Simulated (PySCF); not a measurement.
# C8H11 (doublet): what the fields show

```yaml
atoms:
  - { symbol: C, position_ang: [-2.4723, 0.1551, -0.6505] }
  - { symbol: C, position_ang: [-1.6204, -0.6816, 0.3115] }
  - { symbol: C, position_ang: [-0.1898, -0.2376, 0.3064] }
  - { symbol: C, position_ang: [0.2913, 0.6499, 1.2189] }
  - { symbol: C, position_ang: [1.6212, 1.0911, 1.2044] }
  - { symbol: C, position_ang: [2.5022, 0.6105, 0.2223] }
  - { symbol: C, position_ang: [2.0904, -0.2718, -0.7193] }
  - { symbol: C, position_ang: [0.6906, -0.7808, -0.7745] }
  - { symbol: H, position_ang: [-2.1135, 0.0511, -1.6719] }
  - { symbol: H, position_ang: [-3.5103, -0.1682, -0.6159] }
  - { symbol: H, position_ang: [-2.4250, 1.2069, -0.3773] }
  - { symbol: H, position_ang: [-1.6848, -1.7331, 0.0184] }
  - { symbol: H, position_ang: [-2.0308, -0.5839, 1.3191] }
  - { symbol: H, position_ang: [-0.3720, 1.0263, 1.9867] }
  - { symbol: H, position_ang: [1.9657, 1.7939, 1.9457] }
  - { symbol: H, position_ang: [3.5273, 0.9545, 0.2262] }
  - { symbol: H, position_ang: [2.7716, -0.6428, -1.4713] }
  - { symbol: H, position_ang: [0.6949, -1.8825, -0.7267] }
  - { symbol: H, position_ang: [0.2537, -0.5478, -1.7597] }
```

Geometry: GFN2-xTB.

Level of theory: UKS B3LYP, pcH-1 on C H, non-relativistic, mean-field spin-orbit, GIAO (PySCF).

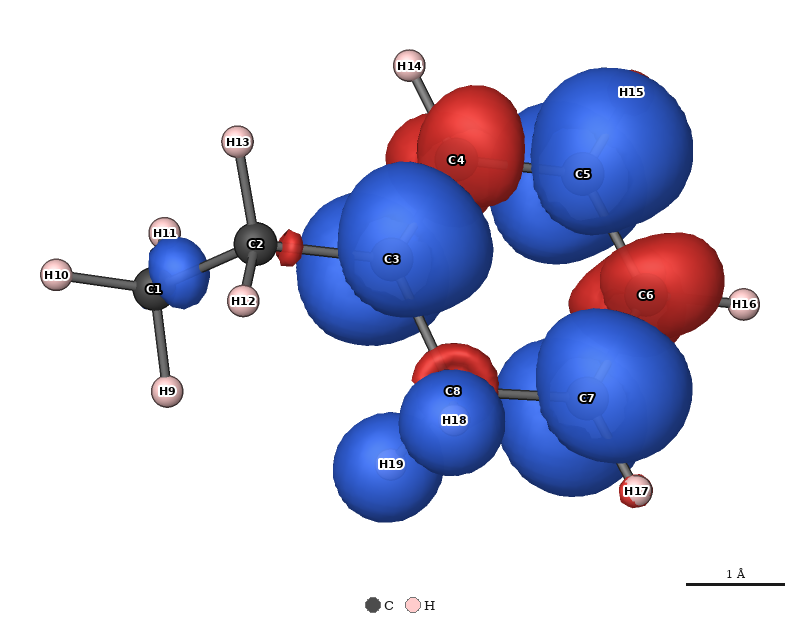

Figure 1. Isosurfaces of the spin density (α minus β) at +0.02 (blue) and −0.02 e/Å³ (red), seen at a tilt.

**Describe the spin distribution.**

The unpaired spin (1 electron) lies mostly on C5 (about 0.3), C7 (about 0.3) and C3 (about 0.2), in electrons by Hirshfeld's partition.

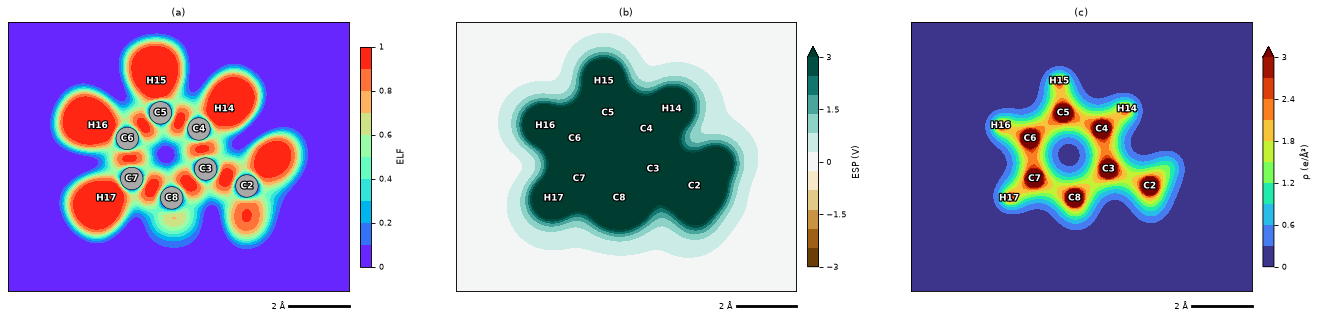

Figure 2. (a) electron localisation function; (b) electrostatic potential; (c) total electron density on the plane of atoms C3, C4 and H14. Grey discs cover the atomic cores in the ELF map.

**Interpret the plot.**

Atoms in the plane: C and H.
C–C (1.35 Å): the density is about 2.2 e/Å³ at the midpoint; the ELF peaks at about 0.95 between the atoms, as expected for localised, covalent bonding.
C–H (1.08 Å): ρ at the midpoint is about 2 e/Å³; the ELF climbs to about 1 towards the hydrogen, as it does in any bond to H (an ordinary covalent bond to hydrogen).
C–C (1.40 Å): ρ is about 2 e/Å³ halfway; the ELF peaks at about 0.95 between the atoms: localised, covalent bonding.
C–C (1.49 Å): ρ at the midpoint is about 1.7 e/Å³; the ELF peaks at about 0.95 between the atoms; a shared electron pair.
The potential has no marked negative region in this plane.

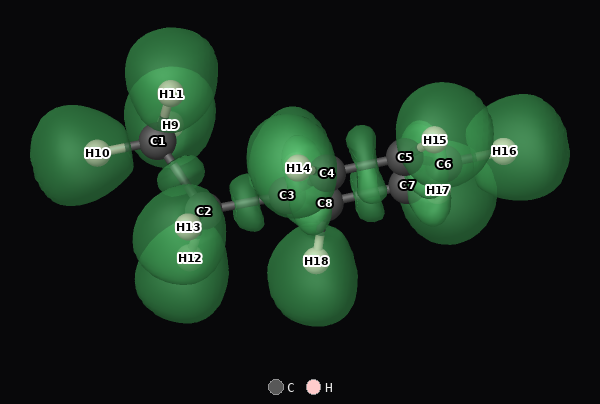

Figure 3. Isosurface of the electron localisation function at 0.8 (green), seen from one side. Core shells and regions of very low density are left out.

**Where are the electrons localised?**

At this value the surface marks out eight regions between bonded C–C atoms (shared pairs) and eleven regions around hydrogen nuclei.

Run time: the PySCF run behind this (19 atoms in its input) needed 89 s (wall time) on one thread of Arm Neoverse V2, with a peak memory of 1 GiB. The host was shared with other jobs, which can slow a run.
